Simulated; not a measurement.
## 1T-SbSBr 3 layers, AA: dipole of the cell against applied field, fitted and tested on a withheld row

System: 1T-SbSBr 3 layers, AA, 3 Br, 3 Sb and 3 S in the cell. Cell as run: a = 3.874, b = 3.874, c = 33.306 Å, angles 90.0, 90.0, 120.0°, 9 atoms. From the study “3-layer 1T-SbSBr (AA) in a perpendicular field”.

Method: plane-wave DFT, PBEsol-D3(BJ), built-in PAW; response to a field along the normal, atoms held. The program's warnings: xc potential rough in thin density. Semilocal functionals give gaps that are too small, and excitons are not included. The field series itself is without spin-orbit coupling.

Computed values, one withheld:

```tsv
applied field (V/Å)	dipole of the cell (e·Å)
-0.05	-0.0330
0	0.0229
0.05	0.0787
0.1	0.1346
0.2	0.2462
0.3	?
```

Choose a law, fit it, and give the withheld dipole of the cell (applied field = 0.3 V/Å).

**Law.** In a weak field the induced dipole is proportional to the field, so the points should lie on a straight line whose intercept is the permanent dipole. In symbols, p = c0 + c1 F, with dipole of the cell in e·Å.

**Fit.** Least squares on 5 rows: the means are 0.06 for F and 0.08988 for the value; the sums about the means are Sxx = 0.037 and Sxy = 0.041321. So c1 = Sxy/Sxx = 1.11678 and c0 = 0.08988 − c1 × 0.06 = 0.022873.

```tsv
applied field (V/Å)	computed	fit	computed − fit
-0.05	-0.0330	-0.03297	-0.00003
0	0.0229	0.02287	0.00003
0.05	0.0787	0.07871	-0.00001
0.1	0.1346	0.13455	0.00005
0.2	0.2462	0.24623	-0.00003
```

The slope, 1.12 e Å²/V, is the response of the cell; times 14.40 eV Å it is a polarisability volume α of 16.1 Å³. Over the cell's area of 13 Å², 4πα/A = 15.5 Å, which in a slab model is d (1 − 1/ε).

**Prediction.** At applied field = 0.3 V/Å the law predicts 0.35791 e·Å. The computed value is 0.3577 e·Å, 0.00021 below the prediction (0.1 % of it). The row lies beyond the fitted rows, so this is an extrapolation. The miss is 6.4 times the rms residual of the fit, 0.00003.

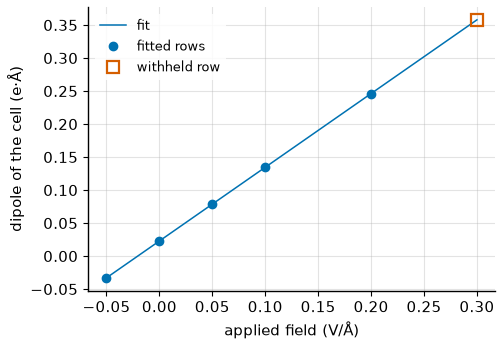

The rows, the fitted law and the withheld row.

Wall times in the study that this comes from, which may hold more runs than are used here (PBEsol-D3(BJ), SbSBr, 9 atoms, k-mesh 12×12×1, cutoff 420 eV), all on 4 threads of AMD EPYC 9R45 (Zen 5), shared host:

| run | runs | wall time |
| --- | --- | --- |
| SCF, bands and DOS | 2 | 17 to 18 s each |
| SCF and bands | 4 | 8.4 to 8.8 s each |

[Logs are printed without paths, hosts, clocks, repeated set-up lines and the standing remarks that a program may print on its own settings, such as how far it seeks lower states.]

[Hosts, paths, dates, database ids (printed as entryN), source tags and the programs' standing remarks are cut or masked in the printed files.]

[Maps of the electrostatic potential energy from the program leave out the sawtooth potential of an applied field or a dipole correction, so their vacuum need not be flat; planar profiles and work functions include it.]
